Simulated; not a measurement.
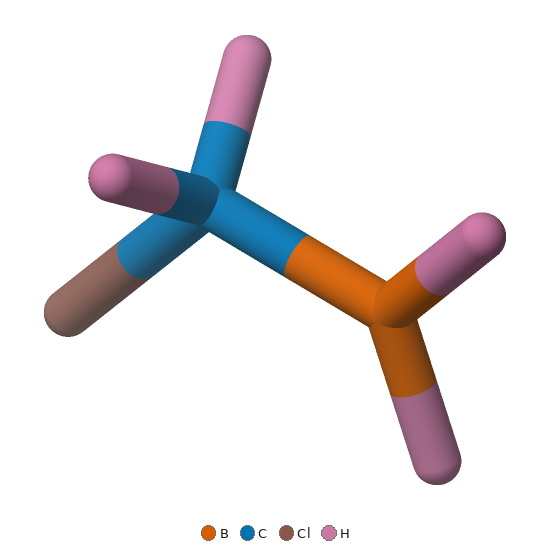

The structure as it stands in the input.

The calculation was set up as follows.

```yaml
crystal:
  periodic: [false, false, false]
  atoms:
    - {symbol: B, position_ang: [-0.685949, -0.012792, -0.635467]}
    - {symbol: C, position_ang: [0.443202, -0.099922, 0.421345]}
    - {symbol: Cl, position_ang: [1.383585, 1.385149, 0.720886]}
    - {symbol: H, position_ang: [-1.316351, -1.011467, -0.834061]}
    - {symbol: H, position_ang: [-0.935920, 0.986304, -1.236014]}
    - {symbol: H, position_ang: [1.149417, -0.888840, 0.137698]}
    - {symbol: H, position_ang: [0.023315, -0.426333, 1.379812]}
basis:
  gaussian: {orbitals: def2-SVP}
magnetization: {spin_polarized: true, initial_magnetization: 0}
hamiltonian: {xc: {name: PBE}}
md: {timestep: 0.5 fs, n_steps: 30, ensemble: nvt_nose_hoover, temperature: 1500, initial_velocities: maxwell_boltzmann, seed: 381}
```

Command:

```sh
dft run in.yaml --threads 2 --pin off --events-out ev --progress --plain --max-ram 4352MiB
```

Output (its end):

```
mean field -14286.65030797 eV, -525.0247149786 hartree, gradient 2.3e-5 eV, S^2 0.000000; 1 other end points of the search recorded, 0 dependent functions left out
the calculation of the forces begins
reference -14286.65033738 eV, -525.0247160592 hartree; 16, 16 occupied and 50, 50 virtual orbitals, 739 factors
md step    30: t =    15.00 fs  T =   992.4 K  F+E_penalty+E_count = -14286.65030797 eV  E_kin = 0.641395 eV  conserved = -14286.01383714 eV  (28 SCF iters)
Total energy: -14286.65033738 eV, -525.0247160592 hartree
Atom 0 at    -0.758839    -0.049107    -0.707537 Å, force     2.037840     1.049229     2.411841 eV/Å
Atom 1 at     0.417169    -0.094800     0.467523 Å, force    -1.323552    -0.884145     0.621629 eV/Å
Atom 2 at     1.413709     1.398968     0.725890 Å, force    -0.409855    -0.165814     0.005645 eV/Å
Atom 3 at    -1.077211    -1.078283    -1.130476 Å, force    -0.591080    -1.284011    -0.579672 eV/Å
Atom 4 at    -1.173887     1.008457    -1.063599 Å, force    -0.266457     0.379777    -0.309478 eV/Å
Atom 5 at     1.130637    -0.877953     0.156146 Å, force     0.267502    -0.166104    -0.183746 eV/Å
Atom 6 at     0.073392    -0.550132     1.532020 Å, force     0.285601     1.071068    -1.966219 eV/Å
Dipole moment:    -0.147673    -0.340014    -0.014300 e Å
```

The calculation finished and met its thresholds.

Cost: the calculation behind this (7 atoms in its input) needed 38 s of wall time on 2 threads of Arm Neoverse V1. The host was shared, and the program was a development build.
